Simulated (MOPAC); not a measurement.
# CH3FO3 (SMILES OC(O)(O)F): a chain of runs

We compute a structure relaxation (singlet CH3FO3, AM1), then a structure relaxation (singlet CH3FO3, AM1), then a calculation of the kind “saddle” (singlet CH3FO3, AM1), then a saddle-point search (singlet CH3FO3, AM1), then vibrational wavenumbers (singlet CH3FO3, AM1), then a reaction path (singlet CH3FO3, AM1) of CH3FO3. 

The calculation is run with MOPAC 23.2.5.

3 further runs of the same task are left out: 1 that didn't finish, 2 set aside as unsound or not needed.

## 1. The molecule

The species is CH3FO3 (8 atoms), meant as a singlet with charge 0. SMILES: `OC(O)(O)F`. The coordinates come from a GFN2-xTB relaxation. This is one conformer, not always the lowest. The run starts from this shape.

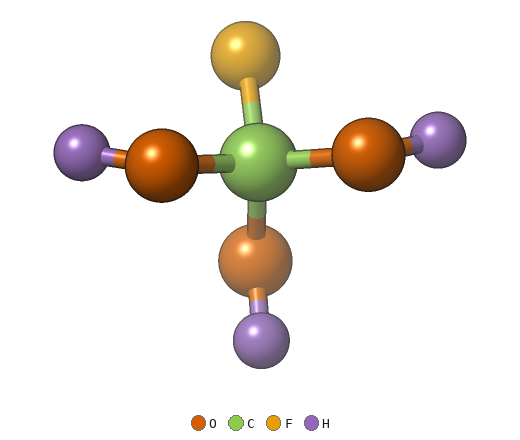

The structure, seen from a chosen angle (oxygen orange, carbon green, fluorine amber, hydrogen purple).

## 2. A structure relaxation at AM1 (run 1)

job.mop

```
AM1 CYCLES=200 GNORM=0.2 AUX(PRECISION=9) THREADS=1
job CH3FO3

O -0.776160 1 0.895120 1 0.682410 1
C 0.064720 1 0.149010 1 -0.069050 1
O 1.228970 1 0.023980 1 0.606470 1
O -0.473450 1 -1.056250 1 -0.463070 1
F 0.300640 1 0.797520 1 -1.267650 1
H -1.538150 1 1.161650 1 0.152610 1
H 1.891050 1 -0.394200 1 0.041360 1
H -0.697620 1 -1.576830 1 0.316920 1
```

The run is started by

```sh
mopac job.mop
```

job.out:

```text
MOPAC v23.2.5
AM1 CALCULATION RESULTS
[...]
 *  GNORM      - EXIT WHEN GRADIENT NORM DROPS BELOW 0.200
[...]
           Empirical Formula: C H3 O3 F  =     8 atoms
      MOLECULAR POINT GROUP   :   C1
[...]
 CYCLE:     1 TIME:   0.004 TIME LEFT:  2.00D  GRAD.:   110.767 HEAT: -224.0724
[...]
 CYCLE:   100 TIME:   0.004 TIME LEFT:  2.00D  GRAD.:     0.128 HEAT: -231.1741
[...]
     SCF FIELD WAS ACHIEVED
[...]
          FINAL HEAT OF FORMATION =       -231.17409 KCAL/MOL =    -967.23240 KJ/MOL
          COSMO AREA              =         94.65 SQUARE ANGSTROMS
          COSMO VOLUME            =         77.27 CUBIC ANGSTROMS
          GRADIENT NORM           =          0.12762          =       0.04512 PER ATOM
          IONIZATION POTENTIAL    =         13.124112 EV
          HOMO LUMO ENERGIES (EV) =        -13.124  1.918
          NO. OF FILLED LEVELS    =         16
          MOLECULAR WEIGHT        =         82.0313         POINT GROUP:  C3
[...]
                             CARTESIAN COORDINATES
   1    O       -0.945637326     0.777928853     0.569984428
   2    C        0.055272703     0.146259499    -0.148951805
   3    O        1.251063614     0.245651147     0.542251313
   4    O       -0.270360901    -1.189490812    -0.314058641
   5    F        0.182946618     0.736160897    -1.363197483
   6    H       -0.546929550     1.442566002     1.149848902
   7    H        1.755300165    -0.571613030     0.421040123
   8    H       -1.231442645    -1.289851996    -0.259247159
           Empirical Formula: C H3 O3 F  =     8 atoms
      MOLECULAR POINT GROUP   :   C3
[...]
              NET ATOMIC CHARGES AND DIPOLE CONTRIBUTIONS
  ATOM NO.   TYPE          CHARGE      No. of ELECS.   s-Pop       p-Pop
    1          O          -0.356915        6.3569     1.86441     4.49251
    2          C           0.459942        3.5401     1.17825     2.36181
    3          O          -0.356546        6.3565     1.86437     4.49217
    4          O          -0.356827        6.3568     1.86435     4.49247
    5          F          -0.165814        7.1658     1.91995     5.24586
    6          H           0.258682        0.7413     0.74132
    7          H           0.258761        0.7412     0.74124
    8          H           0.258717        0.7413     0.74128
 DIPOLE           X         Y         Z       TOTAL
 POINT-CHG.    -0.110    -0.500     1.019     1.140
 HYBRID        -0.013    -0.047     0.092     0.104
 SUM           -0.122    -0.547     1.110     1.244
[...]
 * JOB ENDED NORMALLY *
[...]
```

Run time: 0.24 s. Hardware: 1 thread of Arm Neoverse V2, shared host.

The path in brief:

| step | energy from the first frame kept (eV) | largest force (eV/Å) |
| --- | --- | --- |
| 0 | 0.0000 | 3.4516 |
| 4 | -0.1160 | 0.5429 |
| 8 | -0.1229 | 0.1799 |
| 12 | -0.1233 | 0.0127 |
| 16 | -0.1233 | 0.0121 |
| 20 | -0.1236 | 0.0263 |
| 24 | -0.1240 | 0.0523 |
| 28 | -0.1290 | 0.6237 |
| 32 | -0.1448 | 0.2425 |
| 36 | -0.1646 | 0.3246 |
| 40 | -0.1906 | 0.5603 |
| 44 | -0.2091 | 0.3194 |
| 48 | -0.2319 | 0.3571 |
| 52 | -0.2479 | 0.1762 |
| 56 | -0.2522 | 0.1173 |
| 60 | -0.2538 | 0.3511 |
| 64 | -0.2667 | 0.1368 |
| 68 | -0.2766 | 0.1627 |
| 72 | -0.2835 | 0.1888 |
| 76 | -0.2893 | 0.1058 |
| 80 | -0.3022 | 0.1435 |
| 84 | -0.3067 | 0.0531 |
| 88 | -0.3076 | 0.0171 |
| 92 | -0.3078 | 0.0213 |
| 96 | -0.3079 | 0.0117 |
| 99 | -0.3080 | 0.0036 |

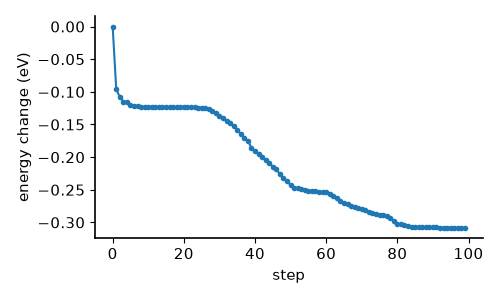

Energy along the run.

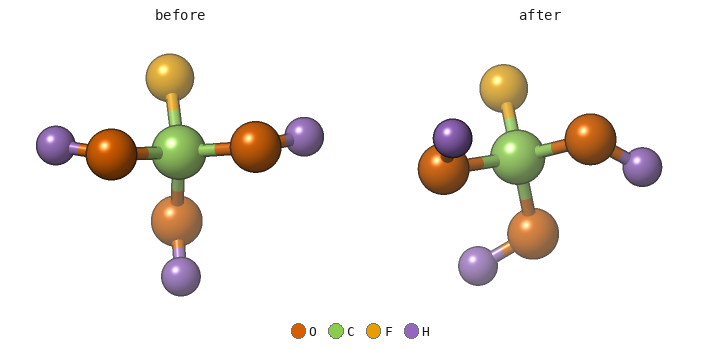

Before and after, at one scale.

After the run. Bond lengths: O1–C2 1.385 Å, C2–O3 1.385 Å, C2–O4 1.385 Å, C2–F5 1.356 Å, O1–H6 0.968 Å, O3–H7 0.968 Å, O4–H8 0.968 Å. Angles: O1–C2–O3 109.4°, O1–C2–O4 109.4°, O1–C2–F5 109.5°, O3–C2–O4 109.4°, O3–C2–F5 109.5°, O4–C2–F5 109.6°, C2–O1–H6 109.1°, C2–O3–H7 109.1°, C2–O4–H8 109.1°.

## 3. Base: a geometry optimisation at AM1 (run 2)

mol.mop

```
GNORM=0.2 CYCLES=200 AM1 AUX(PRECISION=6) THREADS=1
AM1 optimise

O     -0.776160 +1     0.895120 +1     0.682410 +1
C      0.064720 +1     0.149010 +1    -0.069050 +1
O      1.228970 +1     0.023980 +1     0.606470 +1
O     -0.473450 +1    -1.056250 +1    -0.463070 +1
F      0.300640 +1     0.797520 +1    -1.267650 +1
H     -1.538150 +1     1.161650 +1     0.152610 +1
H      0.053828 +1    -0.210712 +1    -1.062409 +1
H     -0.697620 +1    -1.576830 +1     0.316920 +1
```

The run is started by

```sh
mopac mol.mop
```

mol.out:

```text
MOPAC v23.2.5
AM1 CALCULATION RESULTS
[...]
 *  GNORM      - EXIT WHEN GRADIENT NORM DROPS BELOW 0.200
[...]
           Empirical Formula: C H3 O3 F  =     8 atoms
      MOLECULAR POINT GROUP   :   C1
[...]
 CYCLE:     1 TIME:   0.004 TIME LEFT:  2.00D  GRAD.:   673.999 HEAT: -6.976268
[...]
 CYCLE:   155 TIME:   0.004 TIME LEFT:  2.00D  GRAD.:     0.199 HEAT: -229.4085
[...]
     SCF FIELD WAS ACHIEVED
[...]
          FINAL HEAT OF FORMATION =       -229.40851 KCAL/MOL =    -959.84523 KJ/MOL
          COSMO AREA              =        106.42 SQUARE ANGSTROMS
          COSMO VOLUME            =         83.82 CUBIC ANGSTROMS
          GRADIENT NORM           =          0.19946          =       0.07052 PER ATOM
          IONIZATION POTENTIAL    =         12.221463 EV
          HOMO LUMO ENERGIES (EV) =        -12.221  1.165
          NO. OF FILLED LEVELS    =         16
          MOLECULAR WEIGHT        =         82.0313         POINT GROUP:  Cs
[...]
                             CARTESIAN COORDINATES
   1    O        0.022110566     0.492880808    -0.409843889
   2    C        0.120093031    -0.319663759     0.654158897
   3    O        0.635265924     0.012621968     1.714395958
   4    O       -0.418811046    -1.536672111     0.402545692
   5    F       -0.323969061     1.794874860    -2.374692682
   6    H       -0.422168061     0.032178691    -1.149045334
   7    H        0.060235967     2.289724029    -1.834742107
   8    H       -0.332090527    -2.098042868     1.189426912
           Empirical Formula: C H3 O3 F  =     8 atoms
      MOLECULAR POINT GROUP   :   Cs
[...]
              NET ATOMIC CHARGES AND DIPOLE CONTRIBUTIONS
  ATOM NO.   TYPE          CHARGE      No. of ELECS.   s-Pop       p-Pop
    1          O          -0.274030        6.2740     1.85605     4.41798
    2          C           0.405910        3.5941     1.21068     2.38341
    3          O          -0.347285        6.3473     1.91576     4.43152
    4          O          -0.334232        6.3342     1.85858     4.47565
    5          F          -0.295308        7.2953     1.86286     5.43245
    6          H           0.276483        0.7235     0.72352
    7          H           0.301443        0.6986     0.69856
    8          H           0.267020        0.7330     0.73298
 DIPOLE           X         Y         Z       TOTAL
 POINT-CHG.    -0.622    -0.705    -0.980     1.358
 HYBRID         0.013    -0.338     0.364     0.497
 SUM           -0.609    -1.043    -0.616     1.356
[...]
 * JOB ENDED NORMALLY *
[...]
```

It took 0.36 s on 1 thread of Arm Neoverse V2, shared host.

Steps, from the record of the run:

| step | energy from the first frame kept (eV) | largest force (eV/Å) |
| --- | --- | --- |
| 0 | 0.0000 | 22.6949 |
| 7 | -8.5362 | 1.8910 |
| 14 | -8.6642 | 0.3622 |
| 21 | -9.2597 | 0.6029 |
| 28 | -9.4637 | 0.3442 |
| 35 | -9.4778 | 0.5240 |
| 42 | -9.4948 | 0.4737 |
| 49 | -9.5430 | 0.1470 |
| 56 | -9.5640 | 0.1304 |
| 63 | -9.5832 | 0.2157 |
| 70 | -9.5932 | 0.1436 |
| 77 | -9.5959 | 0.1402 |
| 84 | -9.6039 | 0.1025 |
| 91 | -9.6049 | 0.0446 |
| 98 | -9.6068 | 0.1029 |
| 105 | -9.6092 | 0.0730 |
| 112 | -9.6172 | 0.2490 |
| 119 | -9.6269 | 0.2383 |
| 126 | -9.6397 | 0.1504 |
| 133 | -9.6429 | 0.1186 |
| 140 | -9.6448 | 0.1023 |
| 147 | -9.6456 | 0.0105 |
| 154 | -9.6456 | 0.0050 |

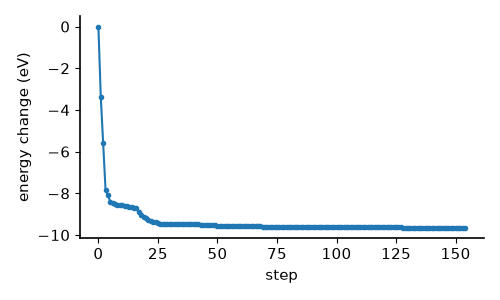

Energy along the run.

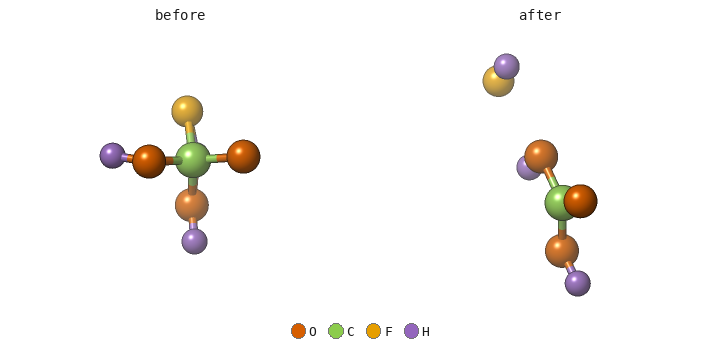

Before and after, at one scale.

After the run. Bond lengths: O1–C2 1.342 Å, C2–O3 1.225 Å, C2–O4 1.355 Å, O1–H6 0.978 Å, F5–H7 0.827 Å, O4–H8 0.970 Å. Angles: O1–C2–O3 123.5°, O1–C2–O4 111.6°, O3–C2–O4 124.9°, C2–O1–H6 110.3°, C2–O4–H8 109.5°.

## 4. A calculation of the kind “saddle” at AM1 (run 3)

ch3fo3.mop

```
AM1 CHARGE=0 SINGLET SADDLE BAR=0.03 XYZ AUX(PRECISION=6) T=10M THREADS=1
saddle of CH3FO3
OC(O)(O)F
O     -0.945637     0.777929     0.569984
C      0.055273     0.146259    -0.148952
O      1.251064     0.245651     0.542251
O     -0.270361    -1.189491    -0.314059
F      0.182947     0.736161    -1.363197
H     -0.546930     1.442566     1.149849
H      1.755300    -0.571613     0.421040
H     -1.231443    -1.289852    -0.259247

O      0.022111     0.492881    -0.409844
C      0.120093    -0.319664     0.654159
O      0.635266     0.012622     1.714396
O     -0.418811    -1.536672     0.402546
F     -0.323969     1.794875    -2.374693
H     -0.422168     0.032179    -1.149045
H      0.060236     2.289724    -1.834742
H     -0.332091    -2.098043     1.189427
```

The run is started by

```sh
mopac ch3fo3.mop
```

ch3fo3.out:

```text
MOPAC v23.2.5
AM1 CALCULATION RESULTS
[...]
           Empirical Formula: C H3 O3 F  =     8 atoms
      MOLECULAR POINT GROUP   :   C3
[...]
 GRADIENT NORM       0.198649
[...]
 GRADIENT NORM       2.912846
[...]
 GRADIENT NORM      44.541736
[...]
     SCF FIELD WAS ACHIEVED
[...]
          FINAL HEAT OF FORMATION =       -165.08173 KCAL/MOL =    -690.70195 KJ/MOL
          COSMO AREA              =         94.13 SQUARE ANGSTROMS
          COSMO VOLUME            =         76.79 CUBIC ANGSTROMS
          GRADIENT NORM           =          8.95591          =       3.16639 PER ATOM
          IONIZATION POTENTIAL    =         11.965180 EV
          HOMO LUMO ENERGIES (EV) =        -11.965  1.756
          NO. OF FILLED LEVELS    =         16
          MOLECULAR WEIGHT        =         82.0313         POINT GROUP:  C1
[...]
                             CARTESIAN COORDINATES
   1    O       -1.288113972     0.443510530    -0.262710967
   2    C        0.047316131     0.158339006    -0.185071637
   3    O        0.787068332     0.956207051     0.588525593
   4    O        0.262090411    -1.196358917    -0.157935548
   5    F        0.630913680     0.672398785    -1.424338820
   6    H       -1.736035440    -0.306942282    -0.676382651
   7    H        1.206873707     1.456928985    -0.628565700
   8    H        1.001977400    -1.383169517     0.436728570
           Empirical Formula: C H3 O3 F  =     8 atoms
      MOLECULAR POINT GROUP   :   C1
[...]
              NET ATOMIC CHARGES AND DIPOLE CONTRIBUTIONS
  ATOM NO.   TYPE          CHARGE      No. of ELECS.   s-Pop       p-Pop
    1          O          -0.294495        6.2945     1.86312     4.43138
    2          C           0.447570        3.5524     1.19627     2.35616
    3          O          -0.526691        6.5267     1.92402     4.60267
    4          O          -0.352719        6.3527     1.86197     4.49075
    5          F          -0.179239        7.1792     1.92242     5.25682
    6          H           0.245413        0.7546     0.75459
    7          H           0.398264        0.6017     0.60174
    8          H           0.261897        0.7381     0.73810
 DIPOLE           X         Y         Z       TOTAL
 POINT-CHG.     0.468    -0.573    -1.472     1.647
 HYBRID         0.371    -0.433    -0.211     0.608
 SUM            0.839    -1.006    -1.683     2.133
[...]
 * JOB ENDED NORMALLY *
[...]
```

It took 1.3 s on 1 thread of Arm Neoverse V2, shared host.

(Part 1 of 2 ends here.)
